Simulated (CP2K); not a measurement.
# C3H11NSi (SMILES CCCN[SiH3]), step by step, part 2 of 2

CP2K 2026.2.

## 3. A structure relaxation at GFN1-xTB (run 2)

run.inp reads:

```
&GLOBAL
   PROJECT run
   RUN_TYPE GEO_OPT
   PRINT_LEVEL LOW
&END GLOBAL

&FORCE_EVAL
   METHOD QUICKSTEP
   &DFT
      &QS
         METHOD XTB
         EPS_DEFAULT 1.0E-10
         &XTB
            GFN_TYPE 1
            CHECK_ATOMIC_CHARGES F
         &END XTB
      &END QS
      &POISSON
         PERIODIC NONE
         POISSON_SOLVER ANALYTIC
      &END POISSON
      &SCF
         SCF_GUESS ATOMIC
         EPS_SCF 1.0E-07
         MAX_SCF 150
         ADDED_MOS 4
         &DIAGONALIZATION
            ALGORITHM STANDARD
         &END DIAGONALIZATION
         &MIXING
            METHOD BROYDEN_MIXING
            ALPHA 0.4
            NBUFFER 8
         &END MIXING
         &SMEAR ON
            METHOD FERMI_DIRAC
            ELECTRONIC_TEMPERATURE [K] 300
         &END SMEAR
      &END SCF
      &PRINT
         &MOMENTS
            PERIODIC F
            REFERENCE COM
            MAX_MOMENT 1
         &END MOMENTS
         &MULLIKEN OFF
         &END MULLIKEN
         &HIRSHFELD OFF
         &END HIRSHFELD
      &END PRINT
   &END DFT
   &SUBSYS
      &CELL
         ABC 16.5 15.5 17.1
         PERIODIC NONE
      &END CELL
      &COORD
         UNIT bohr
         C      0.4497510    -1.5214015     6.9383336
         C      1.9659690    -0.1322884     4.9253784
         C      0.3330623     0.5398966     2.6308295
         N     -0.5753838    -1.6735604     1.3369812
         Si    -3.6668624    -2.3632726     0.6981593
         H     -0.4108813    -3.2043103     6.1337959
         H      1.6595424    -2.0800064     8.5031817
         H     -1.0457385    -0.3145733     7.6673105
         H      3.5371213    -1.3189041     4.3012793
         H      2.7562903     1.6037709     5.7119863
         H     -1.3040433     1.6310661     3.2501248
         H      1.4393099     1.7342073     1.3378505
         H      0.8328023    -2.7215250     0.6041492
         H     -3.9900055    -4.8645897    -0.4737543
         H     -4.6831004    -0.4704473    -1.0559790
         H     -4.9139493    -2.2684083     3.1599433
      &END COORD
      &TOPOLOGY
         &CENTER_COORDINATES
         &END CENTER_COORDINATES
      &END TOPOLOGY
   &END SUBSYS
&END FORCE_EVAL

&MOTION
   &GEO_OPT
      OPTIMIZER LBFGS
      MAX_ITER 100
      MAX_FORCE 4.5E-04
      RMS_FORCE 3.0E-04
   &END GEO_OPT
   &PRINT
      &TRAJECTORY
         &EACH
            GEO_OPT 1
         &END EACH
      &END TRAJECTORY
      &FORCES ON
         &EACH
            GEO_OPT 1
         &END EACH
      &END FORCES
      &RESTART OFF
      &END RESTART
      &RESTART_HISTORY OFF
      &END RESTART_HISTORY
   &END PRINT
&END MOTION
```

Run with:

```console
$ OMP_NUM_THREADS=1 cp2k.psmp -i run.inp -o run.out
```

The log of the run:

```text
CP2K| version string:                                       CP2K version 2026.2
 CP2K| Input file name                                                   run.inp

 GLOBAL| Basis set file name                                           BASIS_SET
 GLOBAL| Potential file name                                           POTENTIAL
 GLOBAL| Coordinate file name                                      __STD_INPUT__
 GLOBAL| Method name                                                        CP2K
 GLOBAL| Project name                                                        run
 GLOBAL| Run type                                                        GEO_OPT
 GLOBAL| FFT library                                                       FFTW3
 GLOBAL| Diagonalization library                                       ScaLAPACK
 GLOBAL| Global print level                                                  LOW
 GLOBAL| Total number of message passing processes                             1
 GLOBAL| Number of threads for this process                                    1
 GLOBAL| CPU model name                                                  UNKNOWN

 GENERATE|  Preliminary Number of Bonds generated:                             0
 GENERATE|  Achieved consistency in connectivity generation.

 TOTAL NUMBERS AND MAXIMUM NUMBERS

  Total number of            - Atomic kinds:                                   4
                             - Atoms:                                         16
                             - Shell sets:                                    33
                             - Shells:                                        33
                             - Primitive Cartesian functions:                242
                             - Cartesian basis functions:                     48
                             - Spherical basis functions:                     47

  Maximum angular momentum of the orbital basis functions:                     2

 SCF PARAMETERS         Density guess:                                    ATOMIC
                        --------------------------------------------------------
                        max_scf:                                             150
                        max_scf_history:                                       0
                        max_diis:                                              4
                        --------------------------------------------------------
                        eps_scf:                                        1.00E-07
                        eps_scf_history:                                0.00E+00
                        eps_diis:                                       1.00E-01
                        eps_eigval:                                     1.00E-05
                        --------------------------------------------------------
                        level_shift [a.u.]:                             0.000000
                        added MOs                                         4    0
                        --------------------------------------------------------
                        Mixing method:                            BROYDEN_MIXING
                                                charge density mixing in g-space
                        --------------------------------------------------------
                        Smear method:                                FERMI_DIRAC
                        Electronic temperature [K]:                        300.0
                        Electronic temperature [a.u.]:                  9.50E-04
                        Accuracy threshold:                             1.00E-10
                        --------------------------------------------------------
                        No outer SCF

 *******************************************************************************
 ***                     STARTING GEOMETRY OPTIMIZATION                      ***
 ***                                 L-BFGS                                  ***
 *******************************************************************************

 L-BFGS| RUNNING THE L-BFGS-B CODE
 L-BFGS| Machine precision = 2.220D-16

 L-BFGS| N =           48    M =            5
 L-BFGS| This problem is unconstrained.

 L-BFGS| At X0         0 variables are exactly at the bounds

 --------------------------
 OPTIMIZATION STEP:      1
 --------------------------

 Extrapolation method: initial_guess

 Number of electrons:                                                         32
 Number of occupied orbitals:                                                 16
 Number of molecular orbitals:                                                20

 Number of orbital functions:                                                 47
 Number of independent orbital functions:                                     47

 SCF WAVEFUNCTION OPTIMIZATION

[... 79 lines left out ...]
  *** SCF run converged in    76 steps ***
[... 34 lines left out ...]
  Step     Update method      Time    Convergence         Total energy    Change
[... 68 lines left out ...]
 TB_DIPOLE| Derivative [a.u.]       0.00000000       0.00000000       0.00000000
[... 67 lines left out ...]
 TB_DIPOLE| Moment [Debye]          1.19077801       0.38018514       0.32243625
[... 125 lines left out ...]
  Electronic energy:                                            0.01776147762968
[... 32 lines left out ...]
 OPT| Convergence limit for RMS step size                           0.0015000000
[... 85 lines left out ...]
  Total energy:                                               -17.37721470088236
[... 34 lines left out ...]
 OPT| RMS gradient is converged                                               NO
[... 69 lines left out ...]
 TB_DIPOLE| Moment [Debye]          1.10772831       0.33224951       0.28973375
[... 80 lines left out ...]
  Electronic energy:                                            0.01758203748745
[... 32 lines left out ...]
 OPT| Convergence limit for RMS step size                           0.0015000000
[... 69 lines left out ...]
  Total energy:                                               -17.37796454664212
[... 34 lines left out ...]
 OPT| RMS gradient is converged                                               NO
[... 64 lines left out ...]
 TB_DIPOLE| Moment [Debye]          1.19620774       0.37056311       0.34622283
[... 79 lines left out ...]
  Electronic energy:                                            0.01754734889556
[... 32 lines left out ...]
 OPT| Convergence limit for RMS step size                           0.0015000000
[... 68 lines left out ...]
  Total energy:                                               -17.37815066726051
[... 34 lines left out ...]
 OPT| RMS gradient is converged                                               NO
[... 64 lines left out ...]
 TB_DIPOLE| Moment [Debye]          1.19042112       0.35315992       0.33933630
[... 66 lines left out ...]
 OPT| Convergence limit for RMS step size                           0.0015000000
[... 68 lines left out ...]
  Total energy:                                               -17.37827409347940
[... 34 lines left out ...]
 OPT| RMS gradient is converged                                               NO
[... 61 lines left out ...]
 TB_DIPOLE| Moment [Debye]          1.16520639       0.32051425       0.34744418
[... 85 lines left out ...]
  Electronic energy:                                            0.01748030937830
[... 32 lines left out ...]
 OPT| Convergence limit for RMS step size                           0.0015000000
[... 67 lines left out ...]
  Total energy:                                               -17.37832821883883
[... 34 lines left out ...]
 OPT| RMS gradient is converged                                               NO
[... 63 lines left out ...]
 TB_DIPOLE| Moment [Debye]          1.17815483       0.32121961       0.35472179
[... 85 lines left out ...]
  Electronic energy:                                            0.01745100505759
[... 32 lines left out ...]
 OPT| Convergence limit for RMS step size                           0.0015000000
[... 63 lines left out ...]
  Total energy:                                               -17.37838492912325
[... 34 lines left out ...]
 OPT| RMS gradient is converged                                              YES
[... 63 lines left out ...]
 TB_DIPOLE| Moment [Debye]          1.17444728       0.31719655       0.35849261
[... 82 lines left out ...]
  Electronic energy:                                            0.01744220701949
[... 32 lines left out ...]
 OPT| Convergence limit for RMS step size                           0.0015000000
[... 63 lines left out ...]
  Total energy:                                               -17.37841168394196
[... 34 lines left out ...]
 OPT| RMS gradient is converged                                              YES
[... 60 lines left out ...]
 TB_DIPOLE| Moment [Debye]          1.18496096       0.31502591       0.35985462
[... 79 lines left out ...]
  Electronic energy:                                            0.01744118872483
[... 32 lines left out ...]
 OPT| Convergence limit for RMS step size                           0.0015000000
[... 63 lines left out ...]
  Total energy:                                               -17.37842179788336
[... 34 lines left out ...]
 OPT| RMS gradient is converged                                              YES
[... 3 lines left out ...]
 *******************************************************************************
 ***                    GEOMETRY OPTIMIZATION COMPLETED                      ***
 *******************************************************************************

 write_final_structure: Optimization converged, writing XYZ file gladly:
  run-FINAL-1_26.xyz

 write_final_structure: Optimization converged, writing CIF file gladly:
  run-FINAL-1_26.cif

 write_final_structure: Done!

                    Reevaluating energy at the minimum

 Extrapolation method: ASPC

 Number of electrons:                                                         32
 Number of occupied orbitals:                                                 16
 Number of molecular orbitals:                                                20

 Number of orbital functions:                                                 47
 Number of independent orbital functions:                                     47

 SCF WAVEFUNCTION OPTIMIZATION

  Step     Update method      Time    Convergence         Total energy    Change
  ------------------------------------------------------------------------------
     1 NoMix/Diag. 0.40E+00    0.0     0.00106838       -17.3784190431 -1.74E+01
     2 Mixing/Diag.0.40E+00    0.0     0.30205191       -17.3804490372 -2.03E-03
     3 Broy./Diag. 0.40E+00    0.0     0.29556883       -17.3869402514 -6.49E-03
     4 Broy./Diag. 0.40E+00    0.0     0.00278403       -17.3806420937  6.30E-03
     5 Broy./Diag. 0.40E+00    0.0     0.00045111       -17.3800053724  6.37E-04
     6 Broy./Diag. 0.40E+00    0.0     0.00514166       -17.3794739176  5.31E-04
     7 Broy./Diag. 0.40E+00    0.0     0.00038546       -17.3784180510  1.06E-03
     8 Broy./Diag. 0.40E+00    0.0     0.00121189       -17.3783517343  6.63E-05
     9 Broy./Diag. 0.40E+00    0.0     0.00004360       -17.3783940519 -4.23E-05
    10 Broy./Diag. 0.40E+00    0.0     0.00024224       -17.3783800768  1.40E-05
    11 Broy./Diag. 0.40E+00    0.0     0.00001095       -17.3784042577 -2.42E-05
    12 Broy./Diag. 0.40E+00    0.0     0.00005706       -17.3784073302 -3.07E-06
    13 Broy./Diag. 0.40E+00    0.0     0.00000752       -17.3784182052 -1.09E-05
    14 Broy./Diag. 0.40E+00    0.0     0.00001137       -17.3784182437 -3.85E-08
    15 Broy./Diag. 0.40E+00    0.0     0.00000799       -17.3784195325 -1.29E-06
    16 Broy./Diag. 0.40E+00    0.0     0.00000545       -17.3784223336 -2.80E-06
    17 Broy./Diag. 0.40E+00    0.0     0.00000386       -17.3784228175 -4.84E-07
    18 Broy./Diag. 0.40E+00    0.0     0.00000084       -17.3784216733  1.14E-06
    19 Broy./Diag. 0.40E+00    0.0     0.00000197       -17.3784217185 -4.52E-08
    20 Broy./Diag. 0.40E+00    0.0     0.00000019       -17.3784217866 -6.81E-08
    21 Broy./Diag. 0.40E+00    0.0     0.00000076       -17.3784218345 -4.79E-08
    22 Broy./Diag. 0.40E+00    0.0     0.00000023       -17.3784219199 -8.54E-08
    23 Broy./Diag. 0.40E+00    0.0     0.00000029       -17.3784218537  6.62E-08
    24 Broy./Diag. 0.40E+00    0.0     0.00000003       -17.3784217979  5.58E-08

  *** SCF run converged in    24 steps ***

  Core Hamiltonian energy:                                    -17.60112194918694
  Repulsive potential energy:                                   0.21004704497724
  Electronic energy:                                            0.01743781075297
  DFTB3 3rd order energy:                                       0.00100799661481
  Dispersion energy:                                           -0.00579270101355
  Correction for halogen bonding:                               0.00000000000000
  Electronic entropic energy:                                  -0.00000000000000
  Fermi energy:                                                -0.21542319174962

  Total energy:                                               -17.37842179785547
  Total energy (extrapolated to T->0):                        -17.37842179785547

 TB_DIPOLE| Dipole type                                             non-periodic
 TB_DIPOLE| Ref. Point [Bohr]      15.31432381      14.93120183      15.25432571
 TB_DIPOLE| Moment [a.u.]           0.46771082       0.12428651       0.14074323
 TB_DIPOLE| Moment [Debye]          1.18880222       0.31590476       0.35773357
 TB_DIPOLE| Derivative [a.u.]       0.00000000       0.00000000       0.00000000

 ENERGY| Total FORCE_EVAL ( QS ) energy [hartree]            -17.378421797855470

 MEMORY| Estimated peak process memory [MiB]                                 153

 -------------------------------------------------------------------------------
 -                                                                             -
 -                                T I M I N G                                  -
 -                                                                             -
 -------------------------------------------------------------------------------
 SUBROUTINE                       CALLS  ASD         SELF TIME        TOTAL TIME
                                MAXIMUM       AVERAGE  MAXIMUM  AVERAGE  MAXIMUM
 CP2K                                 1  1.0    0.005    0.005    1.551    1.551
 cp_geo_opt                           1  2.0    0.000    0.000    1.492    1.492
 geoopt_lbfgs                         1  3.0    0.001    0.001    1.492    1.492
 cp_eval_at                          29  5.0    0.003    0.003    1.482    1.482
 cp_opt_gopt_step                    26  4.0    0.003    0.003    1.452    1.452
 qs_forces                           28  6.0    0.002    0.002    1.440    1.440
 qs_energies                         29  6.9    0.001    0.001    1.393    1.393
 scf_env_do_scf                      29  7.9    0.001    0.001    1.218    1.218
 scf_env_do_scf_inner_loop          898  8.9    0.036    0.036    1.217    1.217
 qs_scf_new_mos                     898  9.9    0.006    0.006    0.898    0.898
 cp_dbcsr_plus_fm_fm_t              955 11.9    0.007    0.007    0.500    0.500
 calculate_dm_sparse                927 10.9    0.004    0.004    0.490    0.490
 dbcsr_multiply_generic            1085 12.9    0.025    0.025    0.412    0.412
 eigensolver                        899 10.9    0.035    0.035    0.268    0.268
 qs_ks_update_qs_env                898  9.9    0.003    0.003    0.210    0.210
 -------------------------------------------------------------------------------

 -------------------------------------------------------------------------------
```

It took 1.8 s on 1 thread of Arm Neoverse V2, shared host.

Steps, from the record of the run:

| step | energy from the first frame kept (eV) | largest force (eV/Å) |
| --- | --- | --- |
| 1 | 0.0000 | 0.8137 |
| 3 | -0.0220 | 0.2337 |
| 5 | -0.0371 | 0.4967 |
| 7 | -0.0442 | 0.1214 |
| 9 | -0.0475 | 0.0986 |
| 11 | -0.0488 | 0.0686 |
| 13 | -0.0501 | 0.0701 |
| 15 | -0.0514 | 0.0839 |
| 17 | -0.0523 | 0.0580 |
| 19 | -0.0534 | 0.0872 |
| 21 | -0.0542 | 0.0325 |
| 23 | -0.0546 | 0.0189 |
| 25 | -0.0548 | 0.0313 |
| 27 | -0.0549 | 0.0161 |

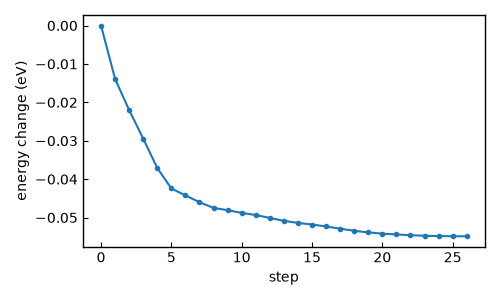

Energy along the run.

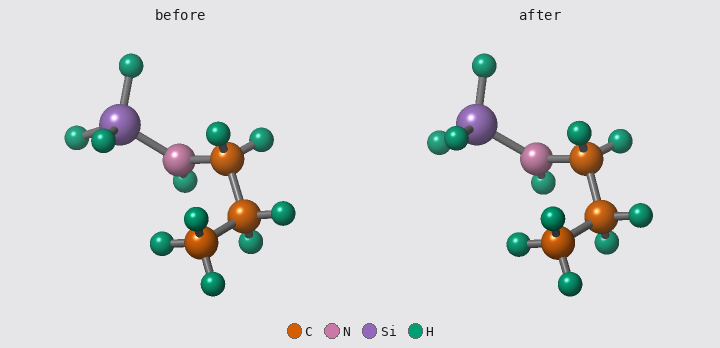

Before and after, at one scale.

After the run. Bond lengths: C1–C2 1.528 Å, C2–C3 1.531 Å, C3–N4 1.473 Å, N4–Si5 1.716 Å, C1–H6 1.091 Å, C1–H7 1.090 Å, C1–H8 1.091 Å, C2–H9 1.095 Å, C2–H10 1.095 Å, C3–H11 1.096 Å, C3–H12 1.097 Å, N4–H13 1.013 Å, Si5–H14 1.446 Å, Si5–H15 1.452 Å, Si5–H16 1.450 Å. Some angles: C1–C2–C3 112.4°, C2–C3–N4 110.9°, C3–N4–Si5 126.9°, C1–C2–H9 109.5°, C1–C2–H10 109.7°, C3–C2–H9 108.9°, C3–C2–H10 108.4°, C2–C1–H6 110.3°, C2–C1–H7 110.1°, C2–C1–H8 110.6°.

## 4. What came out

The summary covers parts 1 to 2.

| quantity | value |
| --- | --- |
| run 1, GFN1-xTB: total energy at the end | -17.37839 Eh |
| run 1, GFN1-xTB: dipole moment (from atomic charges alone) | 1.28 D |
| run 1, GFN1-xTB: dispersion energy | -15.19 kJ/mol |
| run 2, GFN1-xTB: total energy at the end | -17.37842 Eh |
| run 2, GFN1-xTB: dispersion energy | -15.21 kJ/mol |

In words: The dipole (run 1, GFN1-xTB) comes from point charges on the atoms alone, without atomic dipoles, so it is partial. The optimisation (run 1, GFN1-xTB) took 14 steps and changed the energy by -0.042 eV. The dipole (run 2, GFN1-xTB) comes from point charges on the atoms alone, without atomic dipoles, so it is partial. The optimisation (run 2, GFN1-xTB) took 26 steps and changed the energy by -0.088 eV.
